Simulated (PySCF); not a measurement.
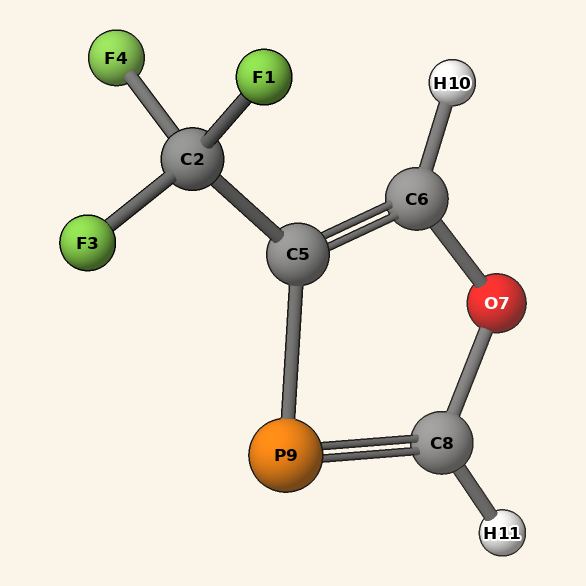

The geometry was computed by an optimisation with GFN2-xTB. No frequency run is at hand to confirm it as a minimum. Electric field gradients from the ground-state density, PBE0/pcSseg-1 (PySCF 2.14.0), non-relativistic apart from any core potentials.

Give the largest field-gradient component, the quadrupole coupling constant and the asymmetry for 17O at O7 (Q = −25.6 mb), 2H at H10 (Q = 2.86 mb), 2H at H11 (Q = 2.86 mb).

| atom | V_zz (a.u.) | e²qQ/h (MHz) | η |
| --- | --- | --- | --- |
| O7 | 1.412 | −8.49 | 0.24 |
| H10 | 0.328 | 0.220 | 0.10 |
| H11 | 0.332 | 0.223 | 0.11 |

The geometry is semi-empirical. Around P such bond lengths and angles can be off by a tenth of an ångström or more and by several degrees, and values that hang on the shape move with them.

Run time: the PBE0/pcSseg-1 NMR shielding run behind this (11 atoms in its input) took 23 s on one thread of Arm Neoverse V1, with a peak memory of 0.75 GiB. The host was shared, so the time is rough.
